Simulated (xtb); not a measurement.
## CoCl5F (charge −3): molecular dynamics

CoCl5F, charge −3, multiplicity 5, computed with GFN1-xTB (xtb 6.7.1 later snapshot).

The starting geometry was optimised with GFN1-xTB.

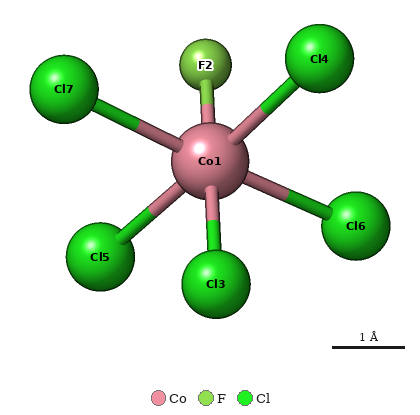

*The structure as given in the input (ball-and-stick view, seen at a tilt; atoms are numbered from 1 in the order of the input). Sticks mark near contacts.*

Bond lengths as drawn: Cl–Co 2.29 to 2.55 Å and Co–F 1.79 Å.

**Input file (start.xyz)**
```
7

Co    -0.00037    -0.00022     0.03187
F     -0.01858    -0.01009     1.82372
Cl     0.02301     0.01254    -2.25406
Cl     2.55090     0.00582     0.12568
Cl    -2.55304    -0.00690     0.07356
Cl    -0.00746     2.55149     0.11368
Cl     0.00554    -2.55264     0.08555
```

**File input.inp**
```
$md
   temp=300
   time=0.2
   step=2
   dump=20
   hmass=1
   shake=0
   nvt=false
$end
```

Launch command:
```bash
xtb start.xyz --md -c -3 --uhf 4 --gfn 1 -I input.inp > out.txt 2> xtb.err
```

**What the program printed**
```
* xtb version 6.7.1
   ID    Z sym.   atoms
    1   27 Co     1
    2    9 F      2
    3   17 Cl     3-7

           -------------------------------------------------
          |                Calculation Setup                |
           -------------------------------------------------

          program call               : xtb start.xyz --md -c -3 --uhf 4 --gfn 1 -I input.inp
          coordinate file            : start.xyz
          omp threads                :                     1

molecular fragmentation (1/2 indicates fragments):
1111112
# atoms in fragment 1/2:     6     1
 fragment masses (1/2) :      219.74       35.45
CMA distance (Bohr)    :   5.621
constraining FC (au)   :  0.0500

           -------------------------------------------------
          |                 G F N 1 - x T B                 |
           -------------------------------------------------

      * Hamiltonian:
        H0-scaling (s, p, d)           1.850000    2.250000    2.000000
        zeta-weighting                 0.000000
      * Dispersion:
        s8                             2.400000
        a1                             0.630000
        a2                             5.000000
        s9                             0.000000
      * Repulsion:
        kExp                           1.500000
        rExp                           1.000000
      * Coulomb:
        alpha                          2.000000
        third order                    atomic
        anisotropic                    false
      * Halogen bond correction:
        rad-scale                      1.300000
        damping                        0.440000

          ...................................................
          :                      SETUP                      :
          :.................................................:
          :  # basis functions                  64          :
          :  # atomic orbitals                  58          :
          :  # shells                           20          :
          :  # electrons                        54          :
          :  # halogen bonds                     0          :
          :  max. iterations                   250          :
          :  Hamiltonian                  GFN1-xTB          :
          :  restarted?                      false          :
          :  GBSA solvation                  false          :
          :  PC potential                    false          :
          :  electronic temp.          300.0000000     K    :
          :  accuracy                    1.0000000          :
          :  -> integral cutoff          0.2500000E+02      :
          :  -> integral neglect         0.1000000E-07      :
          :  -> SCF convergence          0.1000000E-05 Eh   :
          :  -> wf. convergence          0.2000000E-04 e    :
          :  Broyden damping             0.4000000          :
          :  net charge                         -3          :
          :  unpaired electrons                  4          :
          ...................................................

 iter      E             dE          RMSdq      gap      omega  full diag
   1    -30.3038930 -0.303039E+02  0.896E+00    7.32       0.0  T
   2    -29.5086913  0.795202E+00  0.107E+01    8.55       1.0  T
   3    -30.3667001 -0.858009E+00  0.509E+00    8.74       1.0  T
   4    -30.3826231 -0.159230E-01  0.315E+00    8.94       1.0  T
   5    -29.7505263  0.632097E+00  0.101E+01    8.95       1.0  T
   6    -30.4365702 -0.686044E+00  0.119E+00    8.50       1.0  T
   7    -30.4496908 -0.131206E-01  0.700E-01    8.72       1.0  T
   8    -30.4526077 -0.291687E-02  0.342E-01    8.69       1.0  T
   9    -30.4528718 -0.264086E-03  0.206E-01    8.68       1.0  T
  10    -30.4532216 -0.349834E-03  0.109E-01    8.70       1.0  T
  11    -30.4532365 -0.149586E-04  0.951E-02    8.70       1.0  T
  12    -30.4532623 -0.257650E-04  0.607E-02    8.70       1.0  T
  13    -30.4532748 -0.125278E-04  0.316E-02    8.70       1.2  T
  14    -30.4532785 -0.363770E-05  0.146E-02    8.70       2.6  T
  15    -30.4532794 -0.927453E-06  0.324E-03    8.70      11.6  T
  16    -30.4532795 -0.479229E-07  0.169E-04    8.70     224.2  T
  17    -30.4532795 -0.161616E-09  0.143E-05    8.70    2645.9  T

   *** convergence criteria satisfied after 17 iterations ***

         #    Occupation            Energy/Eh            Energy/eV
      -------------------------------------------------------------
         1        2.0000           -0.4726128             -12.8604
       ...           ...                  ...                  ...
        23        2.0000           -0.0661644              -1.8004
        24        2.0000           -0.0661643              -1.8004
        25        1.9938           -0.0400205              -1.0890
        26        1.0031           -0.0297201              -0.8087
        27        1.0031           -0.0297201              -0.8087
        28        1.0000           -0.0156432              -0.4257
        29        1.0000            0.0175529               0.4776 (HOMO)
        30                          0.3373830               9.1807 (LUMO)
        31                          0.3965005              10.7893
        32                          0.3965005              10.7893
        33                          0.3997577              10.8780
        34                          0.3998779              10.8812
       ...                                ...                  ...
        58                          0.9646320              26.2490
      -------------------------------------------------------------
                  HL-Gap            0.3198301 Eh            8.7030 eV
             Fermi-level            0.0711335 Eh            1.9356 eV

 SCC (total)                   0 d,  0 h,  0 min,  0.019 sec
 SCC setup                      ...        0 min,  0.000 sec (  0.417%)
 Dispersion                     ...        0 min,  0.000 sec (  0.165%)
 classical contributions        ...        0 min,  0.000 sec (  0.108%)
 integral evaluation            ...        0 min,  0.004 sec ( 19.424%)
 iterations                     ...        0 min,  0.009 sec ( 47.851%)
 molecular gradient             ...        0 min,  0.006 sec ( 30.712%)
 printout                       ...        0 min,  0.000 sec (  1.250%)

         :::::::::::::::::::::::::::::::::::::::::::::::::::::
         ::                     SUMMARY                     ::
         :::::::::::::::::::::::::::::::::::::::::::::::::::::
         :: total energy             -30.455769889014 Eh    ::
         :: gradient norm              0.000036699807 Eh/a0 ::
         :: HOMO-LUMO gap              8.703019935808 eV    ::
         ::.................................................::
         :: SCC energy               -30.453279455015 Eh    ::
         :: -> electrostatic           0.670502431707 Eh    ::
         :: repulsion energy           0.002599048497 Eh    ::
         :: dispersion energy         -0.005089482495 Eh    ::
         :: halogen bond corr.         0.000000000000 Eh    ::
         :: add. restraining           0.000000000000 Eh    ::
         :: total charge              -3.000000000000 e     ::
         :::::::::::::::::::::::::::::::::::::::::::::::::::::

           -------------------------------------------------
          |                Property Printout                |
           -------------------------------------------------

    * Orbital Energies and Occupations

         #    Occupation            Energy/Eh            Energy/eV
      -------------------------------------------------------------
         1        2.0000           -0.4726128             -12.8604
       ...           ...                  ...                  ...
        17        2.0000           -0.0739686              -2.0128
        18        2.0000           -0.0728406              -1.9821
        19        2.0000           -0.0692867              -1.8854
        20        2.0000           -0.0692724              -1.8850
        21        2.0000           -0.0692721              -1.8850
        22        2.0000           -0.0680356              -1.8513
        23        2.0000           -0.0661644              -1.8004
        24        2.0000           -0.0661643              -1.8004
        25        1.9938           -0.0400205              -1.0890
        26        1.0031           -0.0297201              -0.8087
        27        1.0031           -0.0297201              -0.8087
        28        1.0000           -0.0156432              -0.4257
        29        1.0000            0.0175529               0.4776 (HOMO)
        30                          0.3373830               9.1807 (LUMO)
        31                          0.3965005              10.7893
        32                          0.3965005              10.7893
        33                          0.3997577              10.8780
        34                          0.3998779              10.8812
        35                          0.4102802              11.1643
        36                          0.4102802              11.1643
        37                          0.4114856              11.1971
        38                          0.4158307              11.3153
        39                          0.4161307              11.3235
        40                          0.4167709              11.3409
       ...                                ...                  ...
        58                          0.9646320              26.2490
      -------------------------------------------------------------
                  HL-Gap            0.3198301 Eh            8.7030 eV
             Fermi-level            0.0711335 Eh            1.9356 eV

  Mulliken/CM5 charges         n(s)   n(p)   n(d)
     1      0.65160  0.81739   0.233  1.085  7.030
     2     -0.34730 -0.41030   1.845  5.502  0.000
     3     -0.50061 -0.53472   1.919  5.589 -0.007
     4     -0.70091 -0.71808   1.946  5.761 -0.006
     5     -0.70094 -0.71811   1.946  5.761 -0.006
     6     -0.70093 -0.71809   1.946  5.761 -0.006
     7     -0.70092 -0.71809   1.946  5.761 -0.006

Wiberg/Mayer (AO) data.
largest (>0.10) Wiberg bond orders for each atom

 ---------------------------------------------------------------------------
     #   Z sym  total        # sym  WBO       # sym  WBO       # sym  WBO
 ---------------------------------------------------------------------------
     1  27      3.623 --     2      1.031     3      0.768     4      0.456
                             7      0.456     6      0.456     5      0.456
     2   9      1.127 --     1      1.031
     3  17      0.856 --     1      0.768
     4  17      0.507 --     1      0.456
     5  17      0.507 --     1      0.456
     6  17      0.507 --     1      0.456
     7  17      0.507 --     1      0.456
 ---------------------------------------------------------------------------

Topologies differ in total number of bonds
Writing topology from bond orders to xtbtopo.mol

 dipole moment from electron density (au)
     X       Y       Z
  -0.0056  -0.0032   0.5450  total (Debye):    1.385

           -------------------------------------------------
          | TOTAL ENERGY              -30.455769889014 Eh   |
          | GRADIENT NORM               0.000036699807 Eh/α |
          | HOMO-LUMO GAP               8.703019935808 eV   |
           -------------------------------------------------
           -------------------------------------------------
          |               Molecular Dynamics                |
           -------------------------------------------------
 trajectories on xtb.trj or xtb.trj.<n>

 MD time /ps        :    0.20
 dt /fs             :    2.00
 SCC accuracy       :    2.00
 temperature /K     :  300.00
 max steps          :   100
 block length (av.) :  2500
 dumpstep(trj) /fs  :   20.00    10
 dumpstep(coords)/fs: 1000.00   500
 H atoms mass (amu) :     1
 # deg. of freedom  :    21
 SHAKE off
         time (ps)    <Epot>      Ekin   <T>   T     Etot       error
      0    0.00      0.00000   0.0200    0.    0.   -30.43582    0.0000
 average properties
 Epot               :  -30.147379084119581
 Epot (accurate SCC):  -30.448545259455873
 Ekin               :   6.9012225591861308E-003
 Etot               :  -30.140477861560395
 T                  :   207.54626465392988
 normal exit of md()

------------------------------------------------------------------------
------------------------------------------------------------------------
 total:
 *  cpu-time:     0 d,  0 h,  0 min,  1.340 sec
 * ratio c/w:     1.000 speedup
 SCF:
 *  cpu-time:     0 d,  0 h,  0 min,  0.019 sec
 * ratio c/w:     1.000 speedup
 MD:
 *  cpu-time:     0 d,  0 h,  0 min,  1.314 sec
 * ratio c/w:     1.000 speedup
```

**Standard error**
```
normal termination of xtb
```

**Trajectory as extended XYZ (Å, eV, eV/Å), 10 frames, from step=0 to step=9**
```
7
Properties=species:S:1:pos:R:3 step=0 time_fs=0.0 energy=-828.74372
Co   -0.0004   -0.0002    0.0319
F    -0.0186   -0.0101    1.8237
Cl    0.0230    0.0125   -2.2541
Cl    2.5509    0.0058    0.1257
Cl   -2.5530   -0.0069    0.0736
Cl   -0.0075    2.5515    0.1137
Cl    0.0055   -2.5526    0.0856
7
Properties=species:S:1:pos:R:3 step=1 time_fs=20.0 energy=-828.62272
Co   -0.0449    0.0091   -0.0125
F    -0.0814    0.0132    1.8898
Cl    0.0783   -0.0741   -2.1946
Cl    2.4914   -0.0025    0.1640
Cl   -2.4715    0.0503    0.1749
Cl   -0.0367    2.5770    0.0734
Cl    0.0574   -2.5306   -0.0316
7
Properties=species:S:1:pos:R:3 step=2 time_fs=40.0 energy=-828.54896
Co   -0.0734    0.0156    0.0129
F    -0.1110    0.0160    1.8494
Cl    0.1235   -0.1463   -2.1935
Cl    2.4497   -0.0147    0.2026
Cl   -2.4261    0.0997    0.2646
Cl   -0.0605    2.6024    0.0314
Cl    0.0956   -2.5335   -0.1396
7
Properties=species:S:1:pos:R:3 step=3 time_fs=60.0 energy=-828.50706
Co   -0.0728    0.0250    0.0682
F    -0.0862   -0.0017    1.8048
Cl    0.1533   -0.1852   -2.2488
Cl    2.4357   -0.0166    0.2507
Cl   -2.4522    0.1393    0.3289
Cl   -0.0828    2.6329   -0.0168
Cl    0.1139   -2.5688   -0.2166
7
Properties=species:S:1:pos:R:3 step=4 time_fs=80.0 energy=-828.53305
Co   -0.0436    0.0346    0.0764
F    -0.0161   -0.0424    1.8846
Cl    0.1622   -0.1814   -2.3138
Cl    2.4452   -0.0060    0.3061
Cl   -2.5349    0.1669    0.3668
Cl   -0.1005    2.6530   -0.0661
Cl    0.1098   -2.6251   -0.2519
7
Properties=species:S:1:pos:R:3 step=5 time_fs=100.0 energy=-828.47782
Co   -0.0001    0.0425    0.0618
F     0.0544   -0.0946    1.9390
Cl    0.1520   -0.1390   -2.3446
Cl    2.4569    0.0177    0.3570
Cl   -2.6150    0.1810    0.3840
Cl   -0.1095    2.6387   -0.1117
Cl    0.0872   -2.6761   -0.2485
7
Properties=species:S:1:pos:R:3 step=6 time_fs=120.0 energy=-828.54541
Co    0.0456    0.0484    0.0564
F     0.0852   -0.1417    1.8516
Cl    0.1286   -0.0706   -2.3191
Cl    2.4626    0.0535    0.3902
Cl   -2.6612    0.1828    0.3860
Cl   -0.1050    2.5772   -0.1487
Cl    0.0543   -2.7052   -0.2165
7
Properties=species:S:1:pos:R:3 step=7 time_fs=140.0 energy=-828.57612
Co    0.0808    0.0567    0.0332
F     0.0534   -0.1865    1.7297
Cl    0.0985    0.0056   -2.2441
Cl    2.4848    0.1008    0.3982
Cl   -2.6809    0.1761    0.3779
Cl   -0.0843    2.4808   -0.1694
Cl    0.0197   -2.7152   -0.1667
7
Properties=species:S:1:pos:R:3 step=8 time_fs=160.0 energy=-828.54152
Co    0.0988    0.0678   -0.0307
F    -0.0348   -0.2440    1.7273
Cl    0.0663    0.0635   -2.1655
Cl    2.5425    0.1579    0.3836
Cl   -2.6957    0.1666    0.3610
Cl   -0.0488    2.3956   -0.1642
Cl   -0.0092   -2.7232   -0.1115
7
Properties=species:S:1:pos:R:3 step=9 time_fs=180.0 energy=-828.52118
Co    0.1026    0.0636   -0.0440
F    -0.1292   -0.2868    1.7222
Cl    0.0321    0.0763   -2.1660
Cl    2.6175    0.2193    0.3523
Cl   -2.7195    0.1604    0.3298
Cl   -0.0036    2.3770   -0.1231
Cl   -0.0272   -2.7428   -0.0647
```

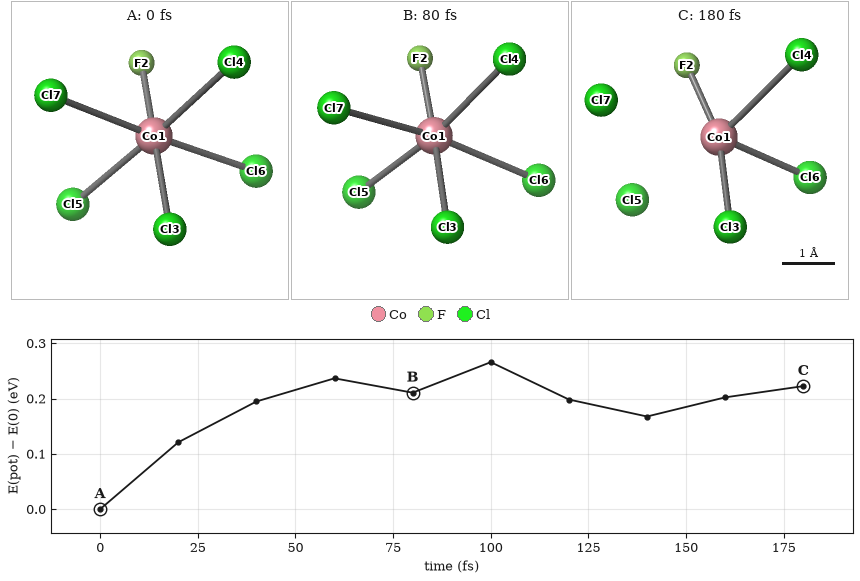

*Frames of the molecular dynamics (ball-and-stick, seen at a tilt) above the curves, on which the letters mark them.*

The trajectory kept here has 10 frames over 180 fs. The potential energy ends 0.223 eV above its first value. After an unweighted best fit of the last frame on the first, the root-mean-square displacement is 0.26 Å.

**Summary**

| quantity | value |
| --- | --- |
| outcome | finished |
| trajectory | 10 frames kept, 180 fs |
| electrons treated | 54 |
| potential energy (first step) | −30.455770 hartree |
| dispersion energy (first step) | −0.005089 hartree |
| basis functions (first step) | 64 |
| hardware | 1 thread of Arm Neoverse V1, 24 GiB of memory available, shared host |
| wall time | 1.4 s |
| peak memory | 0.074 GiB |

**Remarks**

Settings noted for this run: method = gfn1-xtb; task = md; geo = {"prev": "A"}; x = {"md_temperature": 300, "md_time": 0.2, "time_step": 2, "md_dump": 20, "hydrogen_mass": 1, "shake": 0, "nvt": "false"}. These settings are looser than, or depart from, a standard set-up, so the numbers are not reference values for this system. Also noted for this run: no spin polarisation: high-spin states lie too high. So short a trajectory is not equilibrated.
